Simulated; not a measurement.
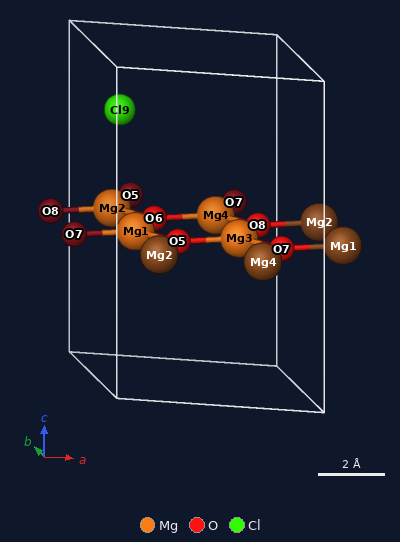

Figure 1. The structure (ball-and-stick view of the cell of the calculation, with the vacuum cut short, seen slightly off an axis; neighbours outside the cell are drawn fainter; atoms are numbered from 1 in the order of the input). An atom can appear more than once, as a periodic image.

Single-point calculation of Mg₄ClO₄ (part 1 of 3)

- system: Mg₄ClO₄ (slab, 9 atoms in the cell)
- method: DFT PBE+D3(BJ), scalar-relativistic, plane waves, PAW, PAW set soft_1

The run did not end well. Figures and captions count atoms from 1; the log counts them from 0 in places.

The input:
```yaml
crystal:
  lattice:
    - [6.5890342365, 1.0e-10, 0.0]
    - [-3.2945171183, 5.7062710352, 0.0]
    - [0.0, 0.0, 17.3]
  atoms:
    - { symbol: Mg, position: [0.1666666667, 0.3333333333, 0.2312138728] }
    - { symbol: Mg, position: [0.1666666667, 0.8333333333, 0.2312138728] }
    - { symbol: Mg, position: [0.6666666667, 0.3333333333, 0.2312138728] }
    - { symbol: Mg, position: [0.6666666667, 0.8333333333, 0.2312138728] }
    - { symbol: O, position: [0.3333333333, 0.1666666667, 0.2312138728] }
    - { symbol: O, position: [0.3333333333, 0.6666666667, 0.2312138728] }
    - { symbol: O, position: [0.8333333333, 0.1666666667, 0.2312138728] }
    - { symbol: O, position: [0.8333333333, 0.6666666667, 0.2312138728] }
    - { symbol: Cl, position: [0.1666666667, 0.6666666667, 0.4219653179], spin: 1.0 }
basis:
  ecutwfc: 420
kpoints:
  mp_grid: { grid: [6, 6, 1] }
hamiltonian:
  xc: pbe
  pseudopotentials: { kind: paw, paw: { folder: soft_1 } }
  dispersion: d3bj
scf:
  occupations: { method: gaussian, width: 0.05 }
output:
  forces: true
  eigenvalues: true
  populations: true
magnetization:
  spin_polarized: true
efield:
  axis: 3
  dipole_correction: true
  ramp_width: 0.04
```

Run on 1 thread of Arm Neoverse V2, 24 GiB of memory available, shared host.

Command:
```bash
dft run input.yaml --threads 1 --pin off --max-ram 3072MiB --backend cpu --events-out ev --progress --plain --runs-dir out
```

What the program printed:
```
Engine: dft, aarch64-unknown-linux-gnu
Pseudopotentials: kind: paw
Pseudopotential: Mg, paw, valence charge 10, recommended cutoff 420 eV (normal), [file]
Pseudopotential: O, paw, valence charge 6, recommended cutoff 420 eV (normal), [file]
Pseudopotential: Cl, paw, valence charge 7, recommended cutoff 420 eV (normal), [file]
Functional definition: PBE
  parameter kappa = 0.804
  parameter beta = 0.06672455060314922
  exchange = pbe_x(kappa = kappa, mu = beta*pi^2/3)
  correlation = pbe_c(beta = beta)
Crystal: 9 atoms, lattice volume = 650.460 Å³
Basis set: ecut = 420 eV, 12525 PW (Γ), exchange–correlation on 90×90×240 points (8 copies of the dense FFT grid, shifted against one another)
Bands: 45, of which v1, the nominal top of the filled ones, is band 36 counted from 1 (35 counted from 0)
Symmetry: 1 space group operations
k-points: 20 of 36 (time reversal used)
Non-local potential: Mg, projectors of the file, l = 0: 3, l = 1: 2, l = 2: 1
Non-local potential: O, projectors of the file, l = 0: 2, l = 1: 2, l = 2: 1
Non-local potential: Cl, projectors of the file, l = 0: 2, l = 1: 2, l = 2: 1
PAW form: soft (Blöchl's): semilocal exchange-correlation on the pseudo side does not see the compensation charge
PAW one-centre angular grid: Mg, 110 points (default); XC on 64 Gauss nodes
PAW one-centre angular grid: O, 110 points (default); XC on 64 Gauss nodes
PAW one-centre angular grid: Cl, 110 points (default); XC on 64 Gauss nodes
Initial density: superposition of atomic densities (neutral atoms: chi_scale 0, normalization atom)
Starting moments: Σ|m| = 1 μB on 1 of 9 sites
Initial wavefunctions: pseudopotential atomic-orbital guess
Functional: x = pbe(κ = 0.804, μ = 0.2195149727645171), c = pbe(β = 0.06672455060314922)
```

Timing: the PBE+D3(BJ) single point behind this (9 atoms in its input) was stopped at its time limit after 12 min of wall time on one thread of Arm Neoverse V2. The machine was shared, so the time is rough. The program was a development build.
